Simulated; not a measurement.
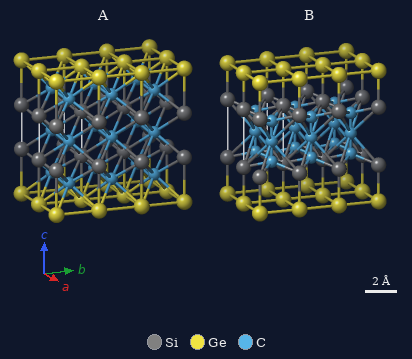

Two geometries of crystalline Si₂GeC₃ (a generated structure, set up in P4/mmm) (coarse preliminary run), drawn at one scale. One is the start of a relaxation, the other its converged end. The picture is a ball-and-stick view of the cell of the calculation, repeated 2 × 3 × 1 with one cell outlined, seen slightly off an axis.

Level of theory: DFT PBE, scalar-relativistic, plane waves, PAW. Set-up: plane-wave cutoff 420 eV; k-point mesh 6 × 6 × 2; occupations gaussian; smearing width 0.1 eV; no spin polarisation; cell and atoms relaxed; force threshold 0.04 eV/Å; at most 70 steps.

### Which geometry has the lower energy?

Structure B is the relaxed one. The largest moves relative to the cell, 1.42 Å, are those of C atoms. Largest moves by element: C 1.42 Å, Si 0.49 Å. Ge stays in place. The drawn cell changes as follows: a = b 3.025 → 2.807 Å (−7.2 %), c 9.045 → 8.856 Å (−2.1 %); the volume changes by −15.7 %. Some distances before and after: C–C 2.861 → 1.378 Å, C–Ge 2.709 → 3.639 Å, Si–Si 2.998 → 3.922 Å, Ge–Si 3.023 → 2.467 Å. New near contacts form: C–C (2.86 → 1.38 Å). The space group stays P4/mmm (No. 123). Over 13 accepted moves (14 points after the start) the energy falls by 8.995 eV per cell of the calculation. Largest force component: 0.92 eV/Å at the start, 0.018 eV/Å at the end. Pressure: −21.37 GPa at the start and −0.23 GPa at the end. The SCF was repeated once at an unchanged geometry on a basis and grid sized afresh for the cell, which shifted the energy by 8.1 meV per cell of the calculation at most.

The PBE cell relaxation behind this (6 atoms in its input) took 43 s of wall time on one thread of Arm Neoverse V1, with a peak memory of 0.36 GiB. Launch command: `dft run input.yaml --threads 1 --pin off --max-ram 2560MiB --backend cpu --events-out ev --progress --plain --runs-dir out`. The host was shared, and the program was a development build.
